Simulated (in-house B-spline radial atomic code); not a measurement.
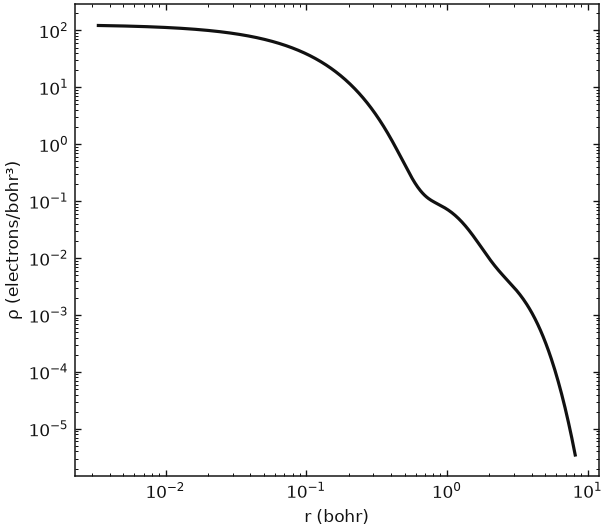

System: the C²⁺ ion, configuration [He] 2s1 3d1 (high spin). All numbers are computed, not measured: non-relativistic Hartree-Fock, spin-polarised, average of configuration, point nucleus, basis-set limit (an in-house B-spline radial code).

The plot shows the electron density ρ(r) on a logarithmic scale.

> What does the plot show?

The density falls from 120 electrons/bohr³ at the inner end (r = 0.0033 bohr) to 0.001 at r = 4.09 bohr, a common measure of the size of an atom or ion. The highest occupied orbital, 3d up (⟨r⟩ = 3.30 bohr, −14.1 eV), is also the most diffuse and sets the fall-off far out: over the last part drawn ln ρ falls by 1.5 per bohr, against 2√(−2ε) = 2.0 for the pure exponential. At the nucleus d ln ρ/dr is −12 per bohr, near the cusp value −2Z = −12. The steps in the slope mark the shells; the radial density has its minima at 0.72 bohr.

Time and hardware: the calculation behind this took 0.07 s on one thread (processor not recorded).
